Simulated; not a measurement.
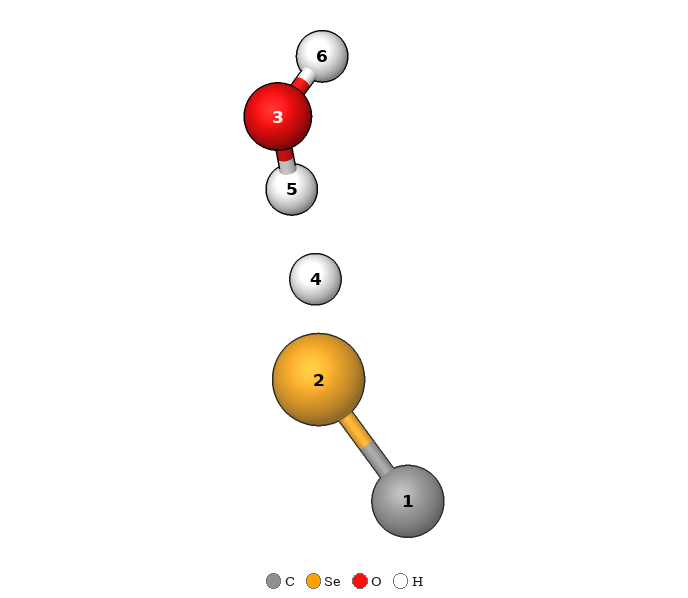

Charge −1, singlet. The computed structure is the end point of a PBE-D4/def2-SVPD optimisation. No frequency run is at hand to confirm it as a minimum.

How are the neighbours of atom 3 arranged?

O3 has 2 neighbours (H5 at 1.04, H6 at 0.97 Å); the arrangement is bent.

Which bond is the longest?

C1–Se2, 1.721 Å.

Time and hardware: the calculation behind this (6 atoms in its input) took 41 s (wall time) on 2 threads of Intel Xeon 6975P-C. The host was shared with other jobs. The program was a development build.
